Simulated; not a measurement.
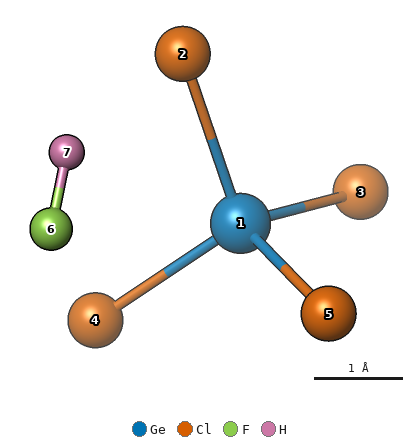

*The input geometry (ball-and-stick view, seen at a tilt; atoms are numbered from 1 in the order of the input). Sticks mark near contacts.*

**Nudged elastic band, with input and output: GeHCl4F**

GeHCl4F, computed with RKS B3LYP/def2-SVP.

One setting was made poor on purpose. It belongs to a series of runs on one base structure; here: band between the two ends. Figures and captions count atoms from 1; the log counts them from 0 in places.

Input file
```yaml
crystal:
  periodic: [false, false, false]
  atoms:
    - { symbol: Ge, position_ang: [0.282658, -5.0e-06, -0.113078] }
    - { symbol: Cl, position_ang: [0.25053, -4.3e-05, 2.060413] }
    - { symbol: Cl, position_ang: [2.347809, 6.4e-05, -0.700478] }
    - { symbol: Cl, position_ang: [-0.6577, 1.770062, -0.854645] }
    - { symbol: Cl, position_ang: [-0.657606, -1.770101, -0.854699] }
    - { symbol: F, position_ang: [-2.74757, -6.0e-05, 1.264696] }
    - { symbol: H, position_ang: [-2.099921, 8.3e-05, 1.931691] }
basis:
  gaussian: { orbitals: def2-SVP }
hamiltonian:
  xc: b3lyp
neb:
  order_check: false
  images: 3
  f_tol: 0.03
  max_iterations: 60
  climbing: false
  final_atoms:
    - { symbol: Ge, position_ang: [-0.33509681, -3.0e-08, -0.75384552] }
    - { symbol: Cl, position_ang: [-0.64567827, 5.32e-06, 3.92520608] }
    - { symbol: Cl, position_ang: [1.70525189, 4.688e-05, -0.14044445] }
    - { symbol: Cl, position_ang: [-0.83825342, 1.76599697, -1.8371774] }
    - { symbol: Cl, position_ang: [-0.838175, -1.76602503, -1.83716815] }
    - { symbol: F, position_ang: [-1.30747478, -1.783e-05, 0.6909899] }
    - { symbol: H, position_ang: [-1.02237362, -6.28e-06, 2.68633953] }
  initial_path:
    images:
      - { positions_ang: [[0.282658, -5.0e-06, -0.113078], [0.25053, -4.3e-05, 2.060413], [2.347809, 6.4e-05, -0.700478], [-0.6577, 1.770062, -0.854645], [-0.657606, -1.770101, -0.854699], [-2.74757, -6.0e-05, 1.264696], [-2.099921, 8.3e-05, 1.931691]] }
      - { positions_ang: [[0.14759916, 2.14e-06, -0.0487565], [0.08944777, -2.129e-05, 2.32229958], [2.23847014, 5.564e-05, -0.67762415], [-0.8330077, 1.79077807, -0.80611223], [-0.83292984, -1.79080343, -0.80614448], [-2.31673458, -4.234e-05, 0.92134174], [-1.77464496, 3.121e-05, 1.82889604]] }
      - { positions_ang: [[0.01254032, 9.29e-06, 0.015565], [-0.07163446, 4.2e-07, 2.58418615], [2.12913128, 4.729e-05, -0.6547703], [-1.00831539, 1.81149413, -0.75757947], [-1.00825367, -1.81150587, -0.75758995], [-1.88589916, -2.468e-05, 0.57798749], [-1.44936892, -2.057e-05, 1.72610107]] }
      - { positions_ang: [[-0.16127825, 4.63e-06, -0.36914026], [-0.35865636, 2.87e-06, 3.25469612], [1.91719159, 4.708e-05, -0.39760737], [-0.92328441, 1.78874555, -1.29737843], [-0.92321433, -1.78876545, -1.29737905], [-1.59668697, -2.126e-05, 0.6344887], [-1.23587127, -1.343e-05, 2.2062203]] }
      - { positions_ang: [[-0.33509681, -3.0e-08, -0.75384552], [-0.64567827, 5.32e-06, 3.92520608], [1.70525189, 4.688e-05, -0.14044445], [-0.83825342, 1.76599697, -1.8371774], [-0.838175, -1.76602503, -1.83716815], [-1.30747478, -1.783e-05, 0.6909899], [-1.02237362, -6.28e-06, 2.68633953]] }
```

Launch command:
```bash
dft run input.yaml --threads 4 --pin off --max-ram 5120MiB --backend cpu --events-out ev --progress --plain --runs-dir out
```

Log
```
Engine: dft, aarch64-unknown-linux-gnu
Functional definition: B3LYP
  parameter a0 = 0.2
  parameter ax = 0.72
  parameter ac = 0.81
  exchange = (1 - a0 - ax)*slater_x + ax*b88_x + a0*exact_x
  correlation = (1 - ac)*vwn_rpa_c + ac*lyp_c
1206 factors; integrals over basis functions are off by at most 3.6e-4 eV
mean field evaluation 1: about -109321.3129 eV, gradient 4.1e1 eV
mean field evaluation 2: about -109318.0689 eV, gradient 6.0e1 eV
mean field evaluation 4: about -109324.1129 eV, gradient 1.3e0 eV
mean field evaluation 8: about -109324.1317 eV, gradient 2.7e-2 eV
mean field -109324.13169523 eV, -4017.5877372417 hartree, gradient 5.0e-5 eV, S^2 0.000000; 0 other end points of the search recorded, 0 dependent functions left out
the calculation of the forces begins
reference -109324.13193934 eV, -4017.5877462124 hartree; 55, 55 occupied and 68, 68 virtual orbitals, 1206 factors
1208 factors; integrals over basis functions are off by at most 7.9e-4 eV
mean field evaluation 16: about -109316.0332 eV, gradient 7.2e1 eV
mean field -109324.20723600 eV, -4017.5905133137 hartree, gradient 6.1e-5 eV, S^2 0.000000; 0 other end points of the search recorded, 0 dependent functions left out
the calculation of the forces begins
reference -109324.20751249 eV, -4017.5905234747 hartree; 55, 55 occupied and 68, 68 virtual orbitals, 1208 factors
NEB end point (image 0): max|allowed force component| = 4.249e-3 eV/Å (the criterion of neb.relax_end_points is 1.000e-2)
NEB end point (image 4): max|allowed force component| = 2.627e-2 eV/Å (the criterion of neb.relax_end_points is 1.000e-2)
1208 factors; integrals over basis functions are off by at most 1.0e-3 eV
mean field evaluation 32: about -109314.8100 eV, gradient 7.1e1 eV
mean field -109323.43825303 eV, -4017.5622537110 hartree, gradient 3.4e-5 eV, S^2 0.000000; 0 other end points of the search recorded, 0 dependent functions left out
the calculation of the forces begins
reference -109323.43849908 eV, -4017.5622627530 hartree; 55, 55 occupied and 68, 68 virtual orbitals, 1208 factors
1210 factors; integrals over basis functions are off by at most 1.3e-3 eV
mean field -109321.54576419 eV, -4017.4927060289 hartree, gradient 1.7e-5 eV, S^2 0.000000; 0 other end points of the search recorded, 0 dependent functions left out
the calculation of the forces begins
reference -109321.54601065 eV, -4017.4927150860 hartree; 55, 55 occupied and 68, 68 virtual orbitals, 1210 factors
1209 factors; integrals over basis functions are off by at most 9.2e-4 eV
mean field evaluation 64: about -109322.9614 eV, gradient 8.1e0 eV
mean field -109323.10752701 eV, -4017.5500997538 hartree, gradient 2.9e-5 eV, S^2 0.000000; 0 other end points of the search recorded, 0 dependent functions left out
the calculation of the forces begins
reference -109323.10778201 eV, -4017.5501091249 hartree; 55, 55 occupied and 68, 68 virtual orbitals, 1209 factors
NEB iter   1: max|band force component| = 4.273e0 eV/Å  barrier→ = 2.5859 eV  barrier← = 2.6615 eV  Δτ_max = 0.2000 Å  (133 SCF iters)
these checks for a lower state are left out or cut short: starts, cluster_reference, orbital_swaps, neighbouring_geometries, increment
1207 factors; integrals over basis functions are off by at most 9.8e-4 eV
mean field -109323.78274773 eV, -4017.5749136577 hartree, gradient 9.5e-6 eV, S^2 0.000000; 0 other end points of the search recorded, 0 dependent functions left out
the calculation of the forces begins
reference -109323.78298954 eV, -4017.5749225441 hartree; 55, 55 occupied and 68, 68 virtual orbitals, 1207 factors
these checks for a lower state are left out or cut short: starts, cluster_reference, orbital_swaps, neighbouring_geometries, increment
1209 factors; integrals over basis functions are off by at most 1.1e-3 eV
mean field -109322.05384627 eV, -4017.5113777010 hartree, gradient 9.0e-6 eV, S^2 0.000000; 0 other end points of the search recorded, 0 dependent functions left out
the calculation of the forces begins
reference -109322.05409686 eV, -4017.5113869099 hartree; 55, 55 occupied and 68, 68 virtual orbitals, 1209 factors
these checks for a lower state are left out or cut short: starts, cluster_reference, orbital_swaps, neighbouring_geometries, increment
1208 factors; integrals over basis functions are off by at most 9.5e-4 eV
mean field evaluation 96: about -109323.6976 eV, gradient 1.3e-4 eV
mean field -109323.69760232 eV, -4017.5717846217 hartree, gradient 1.5e-5 eV, S^2 0.000000; 0 other end points of the search recorded, 0 dependent functions left out
the calculation of the forces begins
reference -109323.69786110 eV, -4017.5717941316 hartree; 55, 55 occupied and 68, 68 virtual orbitals, 1208 factors
NEB iter   2: max|band force component| = 2.260e0 eV/Å  barrier→ = 2.0778 eV  barrier← = 2.1534 eV  Δτ_max = 0.2000 Å  (97 SCF iters)
[... from here on the SCF iterations and repeated set-up lines of each step are left out, up to the last step ...]
NEB iter   3: max|band force component| = 9.979e-1 eV/Å  barrier→ = 1.4412 eV  barrier← = 1.5168 eV  Δτ_max = 0.2000 Å  (93 SCF iters)
NEB iter   4: max|band force component| = 1.037e0 eV/Å  barrier→ = 1.0890 eV  barrier← = 1.1645 eV  Δτ_max = 0.1017 Å  (89 SCF iters)
NEB iter   5: max|band force component| = 1.555e0 eV/Å  barrier→ = 0.9902 eV  barrier← = 1.0658 eV  Δτ_max = 0.0486 Å  (89 SCF iters)
NEB iter   6: max|band force component| = 6.474e-1 eV/Å  barrier→ = 0.8484 eV  barrier← = 0.9240 eV  Δτ_max = 0.0987 Å  (90 SCF iters)
NEB iter   7: max|band force component| = 3.691e-1 eV/Å  barrier→ = 0.7886 eV  barrier← = 0.8642 eV  Δτ_max = 0.0993 Å  (91 SCF iters)
NEB iter   8: max|band force component| = 2.796e-1 eV/Å  barrier→ = 0.7688 eV  barrier← = 0.8443 eV  Δτ_max = 0.0403 Å  (90 SCF iters)
NEB iter   9: max|band force component| = 1.147e-1 eV/Å  barrier→ = 0.7529 eV  barrier← = 0.8285 eV  Δτ_max = 0.0212 Å  (85 SCF iters)
these checks for a lower state are left out or cut short: starts, cluster_reference, orbital_swaps, neighbouring_geometries, increment
1207 factors; integrals over basis functions are off by at most 1.2e-3 eV
mean field -109323.65624734 eV, -4017.5702648542 hartree, gradient 6.1e-6 eV, S^2 0.000000; 0 other end points of the search recorded, 0 dependent functions left out
the calculation of the forces begins
reference -109323.65648806 eV, -4017.5702737003 hartree; 55, 55 occupied and 68, 68 virtual orbitals, 1207 factors
these checks for a lower state are left out or cut short: starts, cluster_reference, orbital_swaps, neighbouring_geometries, increment
1210 factors; integrals over basis functions are off by at most 1.1e-3 eV
mean field evaluation 256: about -109323.3795 eV, gradient 1.3e-4 eV
mean field -109323.37950439 eV, -4017.5600947382 hartree, gradient 1.4e-5 eV, S^2 0.000000; 0 other end points of the search recorded, 0 dependent functions left out
the calculation of the forces begins
reference -109323.37975286 eV, -4017.5601038695 hartree; 55, 55 occupied and 68, 68 virtual orbitals, 1210 factors
these checks for a lower state are left out or cut short: starts, cluster_reference, orbital_swaps, neighbouring_geometries, increment
1211 factors; integrals over basis functions are off by at most 9.0e-4 eV
mean field -109324.10626077 eV, -4017.5868025424 hartree, gradient 1.1e-5 eV, S^2 0.000000; 0 other end points of the search recorded, 0 dependent functions left out
the calculation of the forces begins
reference -109324.10652127 eV, -4017.5868121158 hartree; 55, 55 occupied and 68, 68 virtual orbitals, 1211 factors
1207 factors; integrals over basis functions are off by at most 1.2e-3 eV
mean field -109323.65624734 eV, -4017.5702648542 hartree, gradient 6.1e-6 eV, S^2 0.000000; 1 other end points of the search recorded, 0 dependent functions left out
the calculation of the forces begins
reference -109323.65648806 eV, -4017.5702737003 hartree; 55, 55 occupied and 68, 68 virtual orbitals, 1207 factors
1211 factors; integrals over basis functions are off by at most 9.0e-4 eV
mean field evaluation 288: about -109324.0897 eV, gradient 8.3e-2 eV
mean field -109324.10626077 eV, -4017.5868025424 hartree, gradient 1.1e-5 eV, S^2 0.000000; 1 other end points of the search recorded, 0 dependent functions left out
the calculation of the forces begins
reference -109324.10652127 eV, -4017.5868121158 hartree; 55, 55 occupied and 68, 68 virtual orbitals, 1211 factors
1210 factors; integrals over basis functions are off by at most 1.1e-3 eV
mean field -109323.37950439 eV, -4017.5600947382 hartree, gradient 1.4e-5 eV, S^2 0.000000; 1 other end points of the search recorded, 0 dependent functions left out
the calculation of the forces begins
reference -109323.37975286 eV, -4017.5601038695 hartree; 55, 55 occupied and 68, 68 virtual orbitals, 1210 factors
NEB iter  10: max|band force component| = 1.962e-2 eV/Å  barrier→ = 0.7522 eV  barrier← = 0.8277 eV  Δτ_max = 0.0000 Å  (161 SCF iters)
```

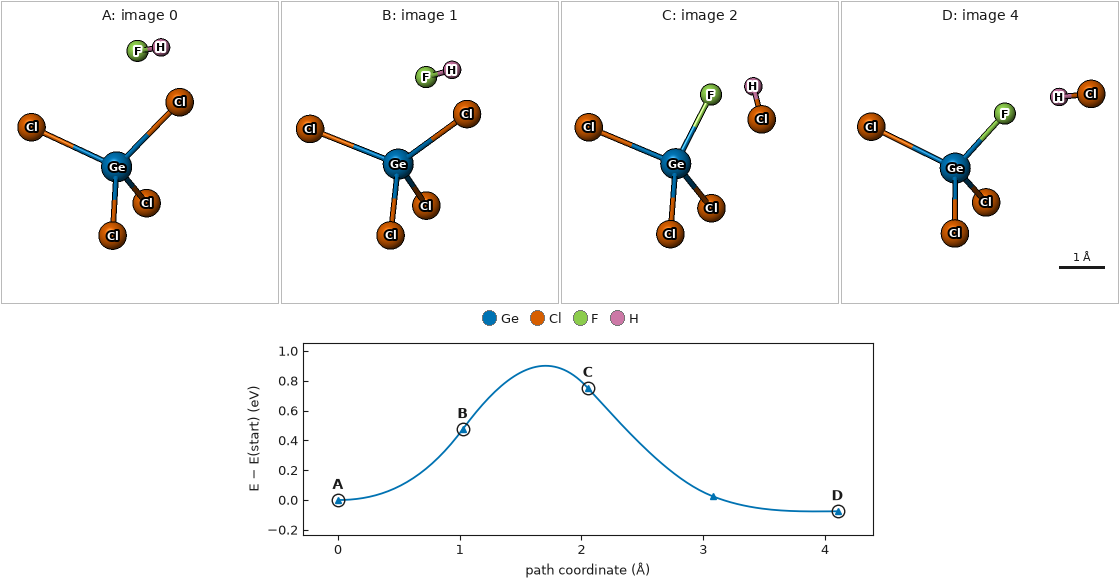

*Images of the last band (counted from 0; ball-and-stick, seen at a tilt) above the energy along the path; the line is a cubic interpolation that uses the forces.*

The highest image is number 2, 0.752 eV above the start and 0.828 eV above the end; the end lies 0.076 eV below the start. The path is 4.10 Å long. The band converged in 10 iterations.

```
Total energy: -109323.37975286 eV, -4017.5601038695 hartree
Atom 0 at    -0.392695     0.000000    -0.287489 Å, force    -0.218911    -0.000003    -0.244953 eV/Å
Atom 1 at     0.048249    -0.000002     2.664314 Å, force    -0.119064     0.000003     0.438829 eV/Å
Atom 2 at     1.779644     0.000045    -0.230044 Å, force    -0.241331    -0.000021     0.206971 eV/Å
Atom 3 at    -0.821368     1.886681    -1.200004 Å, force    -0.029531     0.055142    -0.253507 eV/Å
Atom 4 at    -0.821306    -1.886688    -1.200019 Å, force    -0.029503    -0.055134    -0.253505 eV/Å
Atom 5 at    -1.867986    -0.000027     0.742061 Å, force     0.256593     0.000018    -0.219865 eV/Å
Atom 6 at    -1.206337    -0.000008     2.245080 Å, force     0.381747    -0.000004     0.326030 eV/Å
Dipole moment:    -0.012802    -0.000001     0.027793 e Å
this run last wrote the band of iteration 10 to [file]
```

The last band as extended XYZ (Å, eV, eV/Å)
```
7
Properties=species:S:1:pos:R:3:forces:R:3 image=0 energy=-109324.13170
Ge    0.2827    0.0000   -0.1131   -0.0042  -0.0001  -0.0007
Cl    0.2505    0.0000    2.0604   -0.0003   0.0000  -0.0009
Cl    2.3478    0.0001   -0.7005    0.0033   0.0000   0.0002
Cl   -0.6577    1.7701   -0.8546    0.0003   0.0007   0.0007
Cl   -0.6576   -1.7701   -0.8547    0.0003  -0.0006   0.0007
F    -2.7476   -0.0001    1.2647   -0.0016   0.0000  -0.0003
H    -2.0999    0.0001    1.9317    0.0024   0.0000   0.0003
7
Properties=species:S:1:pos:R:3:forces:R:3 image=1 energy=-109323.65625
Ge   -0.0785    0.0000   -0.0287    0.3745   0.0000   0.3223
Cl    0.1771    0.0000    2.2703    0.1981   0.0000  -0.4945
Cl    2.0409    0.0000   -0.3993    0.3125   0.0000  -0.2477
Cl   -0.7978    1.7875   -0.9990    0.0007  -0.1195   0.2519
Cl   -0.7977   -1.7875   -0.9990    0.0007   0.1195   0.2519
F    -2.1506    0.0000    1.0219   -0.3410   0.0001   0.3681
H    -1.6752    0.0000    1.8676   -0.5457  -0.0001  -0.4520
7
Properties=species:S:1:pos:R:3:forces:R:3 image=2 energy=-109323.37950
Ge   -0.3927    0.0000   -0.2875   -0.2189   0.0000  -0.2450
Cl    0.0482    0.0000    2.6643   -0.1191   0.0000   0.4388
Cl    1.7796    0.0000   -0.2300   -0.2413   0.0000   0.2070
Cl   -0.8214    1.8867   -1.2000   -0.0295   0.0551  -0.2535
Cl   -0.8213   -1.8867   -1.2000   -0.0295  -0.0551  -0.2535
F    -1.8680    0.0000    0.7421    0.2566   0.0000  -0.2199
H    -1.2063    0.0000    2.2451    0.3817   0.0000   0.3260
7
Properties=species:S:1:pos:R:3:forces:R:3 image=3 energy=-109324.10626
Ge   -0.4269    0.0000   -0.5696   -0.0182   0.0000  -0.1095
Cl   -0.0911    0.0000    3.2860   -0.0134   0.0000   0.2207
Cl    1.5948    0.0000    0.1009   -0.0813   0.0000   0.0825
Cl   -0.8180    1.8145   -1.6166   -0.0254  -0.0242  -0.1490
Cl   -0.8180   -1.8145   -1.6166   -0.0254   0.0242  -0.1490
F    -1.6345    0.0000    0.6916    0.0913   0.0000   0.0122
H    -1.0881    0.0000    2.4583    0.0725   0.0000   0.0920
7
Properties=species:S:1:pos:R:3:forces:R:3 image=4 energy=-109324.20724
Ge   -0.3351    0.0000   -0.7538   -0.0054   0.0000  -0.0029
Cl   -0.6457    0.0000    3.9252   -0.0078   0.0000  -0.0263
Cl    1.7053    0.0000   -0.1404   -0.0041   0.0000  -0.0016
Cl   -0.8383    1.7660   -1.8372    0.0030  -0.0045   0.0049
Cl   -0.8382   -1.7660   -1.8372    0.0029   0.0045   0.0049
F    -1.3075    0.0000    0.6910    0.0037   0.0000  -0.0030
H    -1.0224    0.0000    2.6863    0.0077   0.0000   0.0240
```

Results in brief

| quantity | value |
| --- | --- |
| outcome | converged |
| highest image above the start | 0.752 eV |
| highest image above the end | 0.828 eV |
| hardware | 4 threads of Arm Neoverse V1, 24 GiB of memory available, shared host |
| wall time | 86 s (CPU time 5.3 min) |
| peak memory | 0.39 GiB |

Remarks

A deliberately poor setting: few images. Whether the highest image is a saddle point, and of what order, was not checked.
